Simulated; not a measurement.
# CH₃BBrMg (doublet): what the fields show

The calculation's input:

```
crystal:
  periodic: [false, false, false]
  atoms:
    - {symbol: C, position_ang: [-0.410815, -0.356406, 2.008340]}
    - {symbol: B, position_ang: [0.175128, -1.301214, 2.951829]}
    - {symbol: Br, position_ang: [2.348766, 2.760845, 3.650180]}
    - {symbol: Mg, position_ang: [1.158749, 0.795530, 3.125296]}
    - {symbol: H, position_ang: [0.730447, -2.368354, 2.923369]}
    - {symbol: H, position_ang: [-0.472994, -0.564732, 0.926446]}
    - {symbol: H, position_ang: [-1.056745, 0.493743, 2.298391]}
basis:
  gaussian:
    orbitals: def2-TZVPD
total_charge: 0
magnetization:
  spin_polarized: true
  initial_magnetization: 1
hamiltonian:
  xc: pbe0
output: {forces: true, orbitals: {seedname: orbitals}}
```

Launched as:

```sh
dft run input.yaml --threads 2 --pin off --max-ram 4350MiB --events-out events.jsonl --progress --plain --runs-dir runs
```

Geometry: r2SCAN-D4/def2-SVP.

Method: isolated molecule in a Gaussian basis; Kohn-Sham density functional theory, functional PBE0.

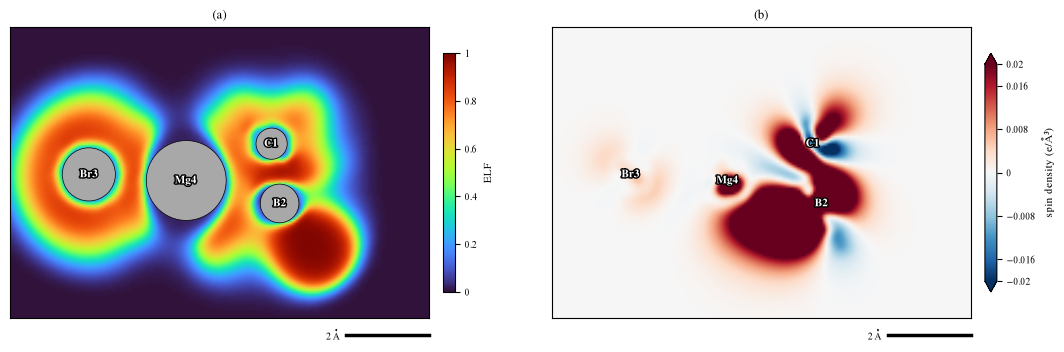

Figure 1. (a) electron localisation function; (b) spin density (α minus β) on the plane of atoms C1, Mg4 and Br3. Grey discs cover the atomic cores in the ELF map.

Q: Read the bonding off the picture.

A:
- Atoms in the plane: C, B, Br and Mg.
- C–B (1.46 Å): the ELF peaks at about 0.95 between the atoms, as expected for localised, covalent bonding.
- C–Mg (2.24 Å): the ELF peaks at about 0.80 in the valence shell of C, 0.8 Å from its nucleus, and is about 0.55 at the midpoint.
- Mg–B (2.32 Å): the ELF peaks at about 0.70 in the valence shell of B, 0.9 Å from its nucleus, and is about 0.60 at the midpoint.
- Mg–Br (2.36 Å): the ELF peaks at about 0.80 in the valence shell of Br, 1.1 Å from its nucleus, and falls to about 0.05 next to Mg (a largely ionic contact).
- The unpaired spin (1 electron) lies mostly on B2 (about 0.6), Mg4 (about 0.2) and C1 (about 0.1), in electrons by Hirshfeld's partition.

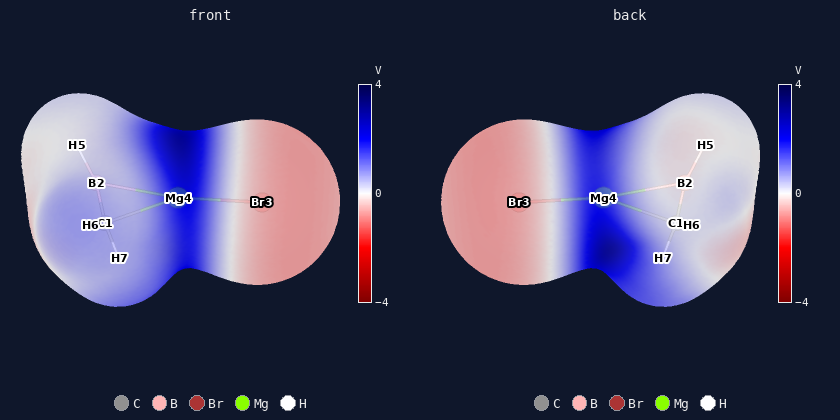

Figure 2. The electrostatic potential painted on the density surface at 0.001 e/bohr³, seen from the front and from behind; red is negative and blue positive.

Q: Where is the surface potential most negative and most positive?

A: The most negative region (about −0.7 V, or −16 kcal/mol for a unit charge) lies over Br3, the most positive (about +3.0 V, or +69 kcal/mol for a unit charge) over Mg4.

Q: How polar is the molecule by this calculation?

A: Its dipole moment is 2.10 D.

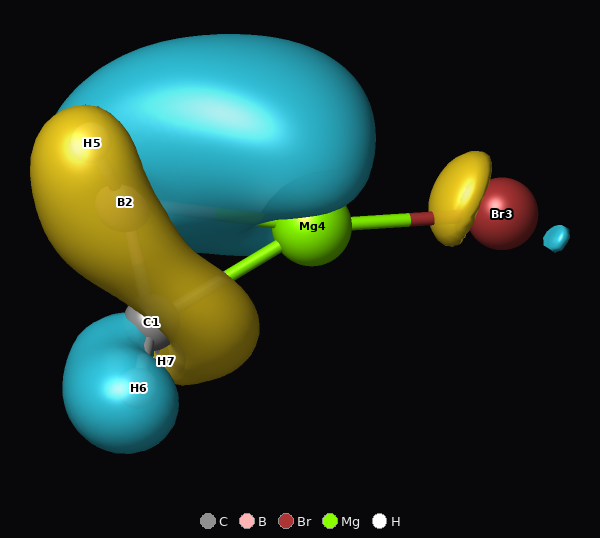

Figure 3. The LUMO (β) at ±0.1 Å⁻³ᐟ² (yellow and cyan are the two phases), seen at a tilt.

Q: What is the character of this orbital?

A: It lies mainly on B2 (about 40 %), Mg4 (about 35 %) and C1 (about 15 %). Its energy is −2.51 eV.

Time and hardware: the run behind this (7 atoms in its input) took 12 s of wall time on 2 threads of Arm Neoverse V1. The host was shared, and the program was a development build.
